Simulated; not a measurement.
# SnI₂: crystal structure

SnI₂, orthorhombic, space group Pmmn (No. 59); a = 4.437 Å, b = 8.146 Å and c = 7.508 Å. This is the relaxed structure, by r²SCAN.

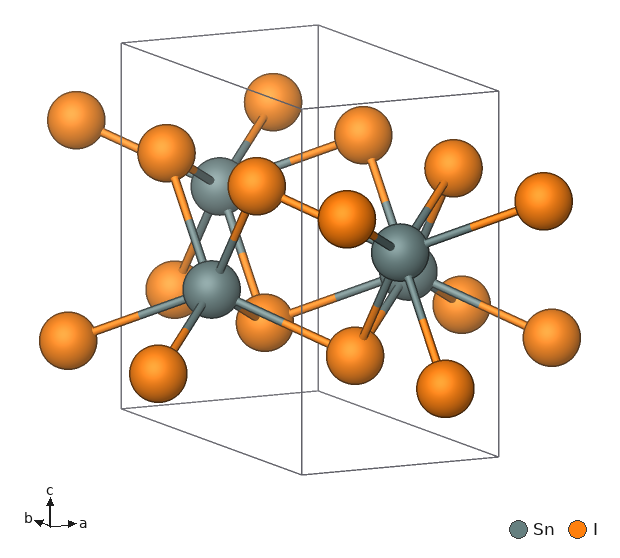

Thin lines mark the conventional cell. Atoms beyond the cell are drawn where they complete the neighbours of those inside.

**By how many I atoms is Sn surrounded, and in which shape?** Six I, at the corners of a trigonal prism, 3.19–3.24 Å away.

**And seen from I: to which atoms is it bound?** To three Sn.

**Which formula do these two numbers give?** Each Sn has 6 bonds to I and each I has 3 to Sn, so there are 6/3 = 2 I for each Sn: SnI₂.

This arrangement was built for the calculation; it isn't taken from a measured crystal.

The run (cell relaxation, r2SCAN, SnI2, 6 atoms, k-mesh 4×4×4, cutoff 500 eV) took 6.2 min on 4 threads of Arm Neoverse V1, shared host.
